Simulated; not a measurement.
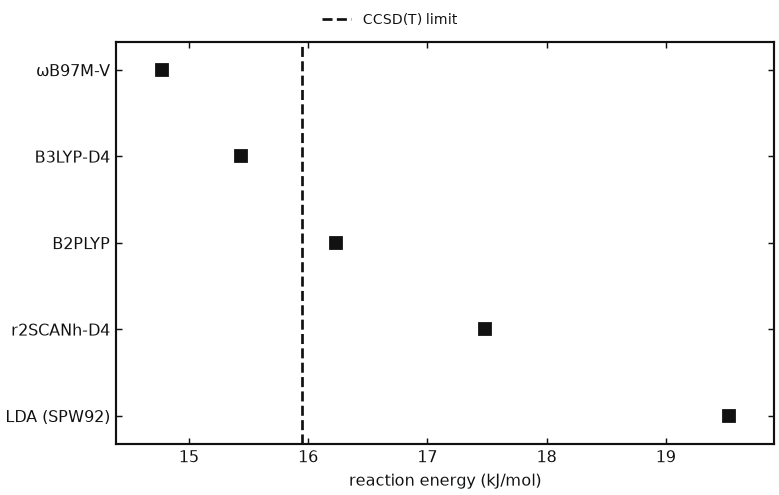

Electronic reaction energy of CH₆AlFSi (C[SiH2][AlH][F]) + CH₇BOSi (CB[SiH2]O) → CH₅AlBF (C[BH][AlH][F]) + CH₈OSi₂ (C[SiH2][SiH2]O) (SMILES in brackets) at several levels (functionals in def2-TZVPP unless a basis is named), isolated molecules at PBE0-D4 triple-zeta geometries, minima by their frequencies, no zero-point or thermal terms. The line is frozen-core CCSD(T) at the basis limit (MP2 extrapolated from triple and quadruple zeta, plus CCSD(T) less MP2 in a smaller set). B2PLYP holds a correlation term that converges slowly with the basis, so part of the distance to the limit is basis error. No dispersion term is added to B2PLYP.

> What do zero-point energy and temperature add?

Zero-point change 0.3 kJ/mol; at 298.15 K and 1 bar the CCSD(T) limit plus thermal terms gives an enthalpy of reaction of 15.8 and a free energy of 18.1 kJ/mol (harmonic PBE0-D4 modes, ideal gas).

> What range do the values span, the line included?

From 14.8 kJ/mol (ωB97M-V) to 19.5 kJ/mol (LDA (SPW92)).

Note: one conformer of each flexible molecule.
